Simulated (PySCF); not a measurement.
# Run report: C$_{2}$H$_{3}$F, core-level calculation

System: C$_{2}$H$_{3}$F, SMILES C=CF.
Method: delta-SCF UKS TPSS, pcX-2 on the ionised atom, pcseg-1 elsewhere, spin-free X2C (PySCF 2.14.0).

Figures and captions count atoms from 1; the log counts them from 0 in places.

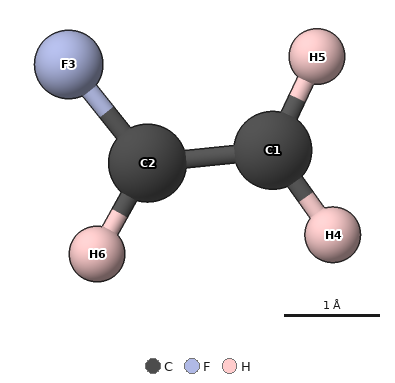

Fig. 1: The structure (ball-and-stick view, seen on its broad side; atoms are numbered from 1 in the order of the input).

**Input file**
```
{"job": {"kind": "xps", "xc": "TPSS"}, "charge": 0, "multiplicity": 1}
C      0.418580     0.229188    -0.527224
C     -0.376402    -0.262058     0.413286
F     -0.572445     0.344241     1.579273
H      0.541944    -0.314423    -1.464245
H      0.953710     1.169262    -0.378634
H     -0.941381    -1.196446     0.330600
```

The first line tells a small driver script what to run in PySCF; the rest is the geometry in Å.

Machine: 1 CPU thread, shared host.

Launched with:
```bash
OMP_NUM_THREADS=1 python <driver script> task.json out
```

**Output**
```
ground state, core basis on atom 0 (C), 88 functions
  cycle   1  E = -177.90130280  |g| = 4.67e-01
  cycle   2  E = -177.82247309  |g| = 7.32e-01
  cycle   3  E = -177.93984194  |g| = 1.53e-01
  cycle   4  E = -177.94631399  |g| = 4.58e-02
  cycle   5  E = -177.94664840  |g| = 2.11e-02
  cycle   6  E = -177.94673829  |g| = 2.73e-03
  cycle   7  E = -177.94674024  |g| = 2.44e-04
  E(ground) = -177.94667487 Eh
hole in C 1s of atom 0
  cycle   1  E = -166.70447788  |g| = 1.52e+00
  cycle   2  E = -165.83751936  |g| = 1.99e+00
  cycle   3  E = -167.12739738  |g| = 5.87e-01
  cycle   4  E = -167.20318889  |g| = 4.04e-01
  cycle   5  E = -167.25609567  |g| = 9.27e-02
  cycle   6  E = -167.25912338  |g| = 3.57e-02
  cycle   7  E = -167.25979357  |g| = 3.53e-03
  cycle   8  E = -167.25980611  |g| = 1.18e-03
  cycle   9  E = -167.25980987  |g| = 5.11e-04
  cycle  10  E = -167.25980956  |g| = 6.73e-05
  E(ion) = -167.25971914 Eh   <S^2> = 0.7712   hole on atom = 1.000   binding energy = 290.807 eV
ground state, core basis on atom 1 (C), 88 functions
  cycle   1  E = -177.95005343  |g| = 4.33e-01
  cycle   2  E = -177.94939996  |g| = 6.14e-02
  cycle   3  E = -177.94597371  |g| = 1.31e-01
  cycle   4  E = -177.95021458  |g| = 1.45e-02
  cycle   5  E = -177.95026000  |g| = 7.58e-04
  cycle   6  E = -177.95025983  |g| = 2.42e-04
  E(ground) = -177.95029993 Eh
hole in C 1s of atom 1
  cycle   1  E = -166.62778420  |g| = 1.51e+00
  cycle   2  E = -165.57432348  |g| = 2.14e+00
  cycle   3  E = -167.06834557  |g| = 5.10e-01
  cycle   4  E = -167.14363438  |g| = 2.58e-01
  cycle   5  E = -167.17435851  |g| = 7.92e-02
  cycle   6  E = -167.17673014  |g| = 3.84e-02
  cycle   7  E = -167.17733451  |g| = 5.17e-03
  cycle   8  E = -167.17737233  |g| = 1.91e-03
  cycle   9  E = -167.17738620  |g| = 6.77e-04
  cycle  10  E = -167.17738688  |g| = 1.27e-04
  E(ion) = -167.17739534 Eh   <S^2> = 0.7831   hole on atom = 1.000   binding energy = 293.146 eV
ground state, core basis on atom 2 (F), 88 functions
  cycle   1  E = -177.99516800  |g| = 8.65e-01
  cycle   2  E = -177.99431543  |g| = 8.75e-02
  cycle   3  E = -177.99039190  |g| = 1.79e-01
  cycle   4  E = -177.99540866  |g| = 1.40e-02
  cycle   5  E = -177.99546100  |g| = 1.32e-03
  cycle   6  E = -177.99546177  |g| = 2.78e-04
  E(ground) = -177.99569650 Eh
hole in F 1s of atom 2
  cycle   1  E = -151.62398011  |g| = 2.61e+00
  cycle   2  E = -151.16947944  |g| = 2.42e+00
  cycle   3  E = -152.24028373  |g| = 7.27e-01
  cycle   4  E = -152.30444875  |g| = 6.19e-01
  cycle   5  E = -152.51940658  |g| = 4.75e-02
  cycle   6  E = -152.52000631  |g| = 2.35e-02
  cycle   7  E = -152.52029664  |g| = 2.98e-03
  cycle   8  E = -152.52030076  |g| = 3.21e-04
  E(ion) = -152.52056995 Eh   <S^2> = 0.7546   hole on atom = 1.000   binding energy = 693.214 eV
```

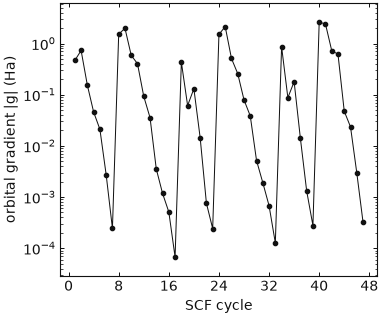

Fig. 2: Convergence of the self-consistent field: orbital gradient |g| against the SCF cycle. All cycles printed in the log are drawn one after another.

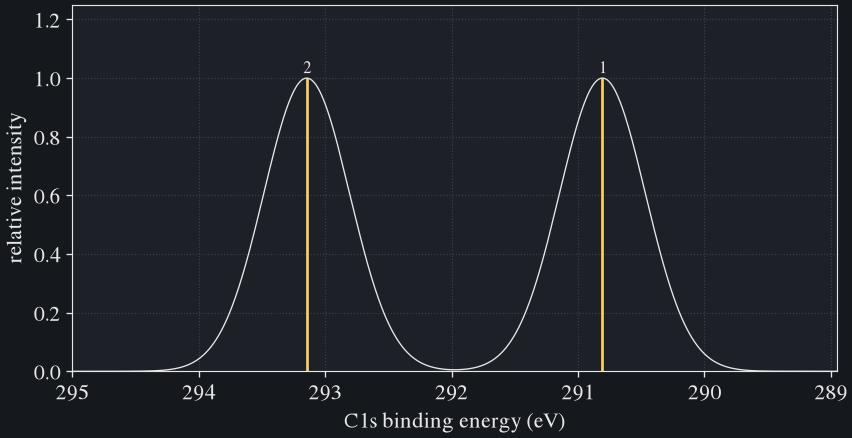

Fig. 3: C1s binding energies by ΔSCF of the atoms computed, labelled by atom number, with a Gaussian envelope of 0.8 eV full width. They run from 290.81 eV (atom 1) to 293.15 eV (atom 2).

**Key numbers**

| quantity | value |
| --- | --- |
| outcome | converged |
| wall time | 9.4 s |
| peak memory | 0.34 GiB |

Hardware: one thread of Arm Neoverse N1. The machine was shared with other jobs.
